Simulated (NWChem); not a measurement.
Single-point calculation of CHClGaNO (part 1 of 2)

The run: single-point calculation of CHClGaNO. Method and program: CCSD(T)/6-31G*, RHF (NWChem 7.3.0).

A bond length was changed on purpose from its optimised value.

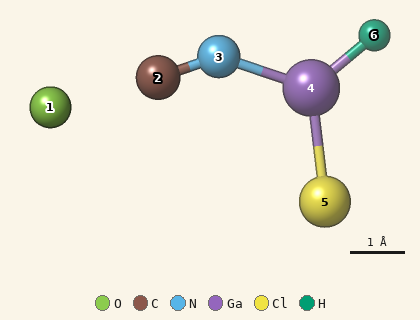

The structure (ball-and-stick view, seen on its broad side; atoms are numbered from 1 in the order of the input). Sticks mark near contacts. Bond lengths as drawn: Cl–Ga 2.13 Å, C–N 1.20 Å, Ga–H 1.54 Å and Ga–N 1.82 Å.

## Input file
```
start test
title "CHClGaNO"
memory 2200 mb
charge 0
geometry units bohr noautosym nocenter noautoz
  O  -1.33588519 -6.68781823 -1.66290608
  C  -1.30731253 -2.80813302 -0.88363594
  N  -1.43014473 -0.57579955 -0.46846311
  Ga  0.46959694  2.12480805  0.52099749
  Cl  4.34145680  1.31260377  1.28085637
  H  -0.67066380  4.78932189  0.77988997
end
basis spherical bse
  * library 6-31G*
end
scf
  thresh 1e-08
  maxiter 80
end
ccsd
  freeze core 17
  maxiter 60
end
task ccsd(t) energy
```

Run as:
```bash
nwchem test.nw > test.out
```

## Log
```
Northwest Computational Chemistry Package (NWChem) 7.3.0
             --------------------------------------------------------

           Job information
           ---------------

    nwchem branch   = 7.3.0
    use scalapack   = T
    input           = test.nw
    prefix          = test.
    data base       = ./test.db
    status          = startup
    nproc           =        1

           Memory information
           ------------------

    heap     =     72089600 doubles =      550.0 Mbytes
    stack    =     72089597 doubles =      550.0 Mbytes
    global   =    144179200 doubles =     1100.0 Mbytes (distinct from heap & stack)
    total    =    288358397 doubles =     2200.0 Mbytes
    verify   = yes
    hardfail = no

           Directory information
           ---------------------

  0 permanent = .
  0 scratch   = .

                                NWChem Input Module
                                -------------------

                                     CHClGaNO
                                     --------

                             Geometry "geometry" -> ""
                             -------------------------

 Output coordinates in a.u. (scale by  1.000000000 to convert to a.u.)

  No.       Tag          Charge          X              Y              Z
 ---- ---------------- ---------- -------------- -------------- --------------
    1 O                    8.0000    -1.33588519    -6.68781823    -1.66290608
    2 C                    6.0000    -1.30731253    -2.80813302    -0.88363594
    3 N                    7.0000    -1.43014473    -0.57579955    -0.46846311
    4 Ga                  31.0000     0.46959694     2.12480805     0.52099749
    5 Cl                  17.0000     4.34145680     1.31260377     1.28085637
    6 H                    1.0000    -0.67066380     4.78932189     0.77988997

      Atomic Mass
      -----------

      O                 15.994910
      C                 12.000000
      N                 14.003070
      Ga                68.925700
      Cl                34.968850
      H                  1.007825

 Effective nuclear repulsion energy (a.u.)     356.6056632118

            Nuclear Dipole moment (a.u.)
            ----------------------------
        X                 Y               Z
 ---------------- ---------------- ----------------
    59.1496371300    18.5906947200    16.8210644000

            XYZ format geometry
            -------------------
     6
 geometry
 O                    -0.70692005    -3.53904125    -0.87997206
 C                    -0.69180005    -1.48600011    -0.46760004
 N                    -0.75680005    -0.30470002    -0.24790002
 Ga                    0.24850002     1.12440008     0.27570002
 Cl                    2.29740017     0.69460005     0.67780005
 H                    -0.35490002     2.53440018     0.41270003

 ==============================================================================
                                internuclear distances
 ------------------------------------------------------------------------------
       center one      |      center two      | atomic units |       a.u.
 ------------------------------------------------------------------------------
    3 N                |   2 C                |     2.27393  |     2.27393
    4 Ga               |   3 N                |     3.44693  |     3.44693
    5 Cl               |   4 Ga               |     4.02844  |     4.02844
    6 H                |   4 Ga               |     2.90979  |     2.90979
 ------------------------------------------------------------------------------
                         number of included internuclear distances:          4
 ==============================================================================

 ==============================================================================
                                 internuclear angles
 ------------------------------------------------------------------------------
        center 1       |       center 2       |       center 3       |  degrees
 ------------------------------------------------------------------------------
    2 C                |   3 N                |   4 Ga               |   142.35
    3 N                |   4 Ga               |   5 Cl               |   115.21
    3 N                |   4 Ga               |   6 H                |   121.80
    5 Cl               |   4 Ga               |   6 H                |   122.99
 ------------------------------------------------------------------------------
                            number of included internuclear angles:          4
 ==============================================================================

 Summary of "ao basis" -> "" (spherical)
 ------------------------------------------------------------------------------
       Tag                 Description            Shells   Functions and Types
 ---------------- ------------------------------  ------  ---------------------
 *                           6-31G*                   on all atoms

                      Basis "ao basis" -> "ao basis" (spherical)
                      -----
  [basis functions not shown]

 Summary of "ao basis" -> "ao basis" (spherical)
 ------------------------------------------------------------------------------
       Tag                 Description            Shells   Functions and Types
 ---------------- ------------------------------  ------  ---------------------
 O                           6-31G*                  6       14   3s2p1d
 C                           6-31G*                  6       14   3s2p1d
 N                           6-31G*                  6       14   3s2p1d
 Ga                          6-31G*                 12       32   5s4p3d
 Cl                          6-31G*                  8       18   4s3p1d
 H                           6-31G*                  2        2   2s

                                 NWChem SCF Module
                                 -----------------

                                     CHClGaNO

  ao basis        = "ao basis"
  functions       =    94
  atoms           =     6
  closed shells   =    35
  open shells     =     0
  charge          =   0.00
  wavefunction    = RHF
  input vectors   = atomic
  output vectors  = ./test.movecs
  use symmetry    = F
  symmetry adapt  = F

 Summary of "ao basis" -> "ao basis" (spherical)
 ------------------------------------------------------------------------------
       Tag                 Description            Shells   Functions and Types
 ---------------- ------------------------------  ------  ---------------------
 O                           6-31G*                  6       14   3s2p1d
 C                           6-31G*                  6       14   3s2p1d
 N                           6-31G*                  6       14   3s2p1d
 Ga                          6-31G*                 12       32   5s4p3d
 Cl                          6-31G*                  8       18   4s3p1d
 H                           6-31G*                  2        2   2s

 Forming initial guess at       0.0s

      Superposition of Atomic Density Guess
      -------------------------------------

 Sum of atomic energies:       -2549.60255792

      Non-variational initial energy
      ------------------------------

 Total energy =   -2550.147771
 1-e energy   =   -4258.095402
 2-e energy   =    1351.341968
 HOMO         =      -0.372478
 LUMO         =      -0.208524

 Starting SCF solution at       0.8s

 ----------------------------------------------
         Quadratically convergent ROHF

 Convergence threshold     :          1.000E-08
 Maximum no. of iterations :           80
 Final Fock-matrix accuracy:          1.000E-10
 ----------------------------------------------

              iter       energy          gnorm     gmax       time
             ----- ------------------- --------- --------- --------
                 1    -2549.6742760557  1.89D+00  1.03D+00      1.8
                 2    -2549.9631530835  9.04D-01  3.61D-01      3.8
                 3    -2550.0566933414  4.46D-01  1.06D-01      5.8
                 4    -2550.0726078155  1.66D-01  5.59D-02      7.8
                 5    -2550.0753331698  7.79D-03  3.47D-03     10.9
                 6    -2550.0753478201  5.98D-05  2.18D-05     18.2
                 7    -2550.0753478210  4.27D-09  1.28D-09     29.3

       Final RHF  results
       ------------------

         Total SCF energy =  -2550.075347820997
      One-electron energy =  -4257.286858975897
      Two-electron energy =   1350.605847943112
 Nuclear repulsion energy =    356.605663211788

        Time for solution =     28.6s

             Final eigenvalues
             -----------------

              1
    1 -378.9259
    2 -104.8257
    3  -48.3019
    4  -42.6340
    5  -42.6308
    6  -42.6303
    7  -20.6316
    8  -15.6228
    9  -11.3610
   10  -10.5659
   11   -8.0339
   12   -8.0317
   13   -8.0314
   14   -6.5144
   15   -4.6092
   16   -4.6050
   17   -4.6032
   18   -1.3139
   19   -1.3002
   20   -1.2967
   21   -1.2934
   22   -1.2934
   23   -1.2523
   24   -1.1891
   25   -1.0925
   26   -0.7793
   27   -0.5988
   28   -0.5535
   29   -0.5373
   30   -0.5283
   31   -0.5045
   32   -0.4970
   33   -0.4912
   34   -0.4840
   35   -0.4735
   36    0.0183
   37    0.0755
   38    0.0916
   39    0.1168
   40    0.1238
   41    0.1439
   42    0.1477
   43    0.2226
   44    0.2363
   45    0.3109

                       ROHF Final Molecular Orbital Analysis
                       -------------------------------------

 Vector   18  Occ=2.000000D+00  E=-1.313916D+00
              MO Center=  2.1D-02,  7.1D-01,  1.4D-01, r^2= 1.0D+00
   Bfn.  Coefficient  Atom+Function         Bfn.  Coefficient  Atom+Function
  ----- ------------  ---------------      ----- ------------  ---------------
    60      0.425538  4 Ga d -2              62     -0.308350  4 Ga d  0
    61      0.260757  4 Ga d -1              65      0.231650  4 Ga d -2
    34      0.210296  3 N  s                 30      0.199869  3 N  s
    63     -0.194903  4 Ga d  1              64     -0.169157  4 Ga d  2
    67     -0.168810  4 Ga d  0

 Vector   19  Occ=2.000000D+00  E=-1.300213D+00
              MO Center=  2.9D-01,  1.1D+00,  2.8D-01, r^2= 3.3D-01
   Bfn.  Coefficient  Atom+Function         Bfn.  Coefficient  Atom+Function
  ----- ------------  ---------------      ----- ------------  ---------------
    62      0.457297  4 Ga d  0              64     -0.449485  4 Ga d  2
    63      0.264515  4 Ga d  1              67      0.248767  4 Ga d  0
    69     -0.243431  4 Ga d  2              60      0.236987  4 Ga d -2

 Vector   20  Occ=2.000000D+00  E=-1.296685D+00
              MO Center=  2.5D-01,  1.1D+00,  2.8D-01, r^2= 2.3D-01
   Bfn.  Coefficient  Atom+Function         Bfn.  Coefficient  Atom+Function
  ----- ------------  ---------------      ----- ------------  ---------------
    63      0.592446  4 Ga d  1              62     -0.348101  4 Ga d  0
    68      0.320690  4 Ga d  1              61     -0.204212  4 Ga d -1
    67     -0.188493  4 Ga d  0              60      0.185513  4 Ga d -2

 Vector   21  Occ=2.000000D+00  E=-1.293403D+00
              MO Center=  2.5D-01,  1.1D+00,  2.8D-01, r^2= 2.3D-01
   Bfn.  Coefficient  Atom+Function         Bfn.  Coefficient  Atom+Function
  ----- ------------  ---------------      ----- ------------  ---------------
    61      0.644579  4 Ga d -1              66      0.348624  4 Ga d -1
    63      0.287760  4 Ga d  1              64      0.193977  4 Ga d  2
    68      0.155464  4 Ga d  1

 Vector   22  Occ=2.000000D+00  E=-1.293363D+00
              MO Center=  2.5D-01,  1.1D+00,  2.8D-01, r^2= 2.4D-01
   Bfn.  Coefficient  Atom+Function         Bfn.  Coefficient  Atom+Function
  ----- ------------  ---------------      ----- ------------  ---------------
    64      0.496537  4 Ga d  2              60      0.445874  4 Ga d -2
    62      0.304839  4 Ga d  0              69      0.268383  4 Ga d  2
    65      0.240771  4 Ga d -2              67      0.165415  4 Ga d  0

 Vector   23  Occ=2.000000D+00  E=-1.252298D+00
              MO Center= -4.7D-01, -2.9D-01, -1.8D-01, r^2= 1.5D+00
   Bfn.  Coefficient  Atom+Function         Bfn.  Coefficient  Atom+Function
  ----- ------------  ---------------      ----- ------------  ---------------
    34      0.332264  3 N  s                 30      0.317727  3 N  s
    60     -0.260548  4 Ga d -2              16      0.228847  2 C  s
    18      0.180645  2 C  py                29     -0.158577  3 N  s
    61     -0.150677  4 Ga d -1

 Vector   24  Occ=2.000000D+00  E=-1.189072D+00
              MO Center= -7.1D-01, -3.5D+00, -8.7D-01, r^2= 5.9D-01
   Bfn.  Coefficient  Atom+Function         Bfn.  Coefficient  Atom+Function
  ----- ------------  ---------------      ----- ------------  ---------------
     6      0.543355  1 O  s                  2      0.536960  1 O  s
     1     -0.230037  1 O  s

 Vector   25  Occ=2.000000D+00  E=-1.092473D+00
              MO Center=  2.1D+00,  7.3D-01,  6.4D-01, r^2= 1.0D+00
   Bfn.  Coefficient  Atom+Function         Bfn.  Coefficient  Atom+Function
  ----- ------------  ---------------      ----- ------------  ---------------
    80      0.708902  5 Cl s                 76     -0.361186  5 Cl s
    84      0.308624  5 Cl s

 Vector   26  Occ=2.000000D+00  E=-7.793127D-01
              MO Center= -5.1D-01, -2.2D-02, -1.3D-01, r^2= 1.6D+00
   Bfn.  Coefficient  Atom+Function         Bfn.  Coefficient  Atom+Function
  ----- ------------  ---------------      ----- ------------  ---------------
    32      0.387007  3 N  py                52     -0.349897  4 Ga s
    34      0.258345  3 N  s                 16     -0.248950  2 C  s
    20     -0.190552  2 C  s                 30      0.176302  3 N  s
    48      0.170660  4 Ga s                 36      0.154346  3 N  py

 Vector   27  Occ=2.000000D+00  E=-5.987801D-01
              MO Center=  7.5D-01,  7.5D-01,  3.2D-01, r^2= 4.5D+00
   Bfn.  Coefficient  Atom+Function         Bfn.  Coefficient  Atom+Function
  ----- ------------  ---------------      ----- ------------  ---------------
    52      0.428814  4 Ga s                 81      0.367385  5 Cl px
    20     -0.203541  2 C  s                 48     -0.184498  4 Ga s
    54     -0.163161  4 Ga py                34      0.154214  3 N  s
    53     -0.154789  4 Ga px                93     -0.153050  6 H  s
    84      0.150528  5 Cl s
```

The NWChem run behind this (6 atoms in its input) took 4.3 min of wall time on one thread of Intel Xeon 6975P-C (Granite Rapids). The host was shared with other jobs.
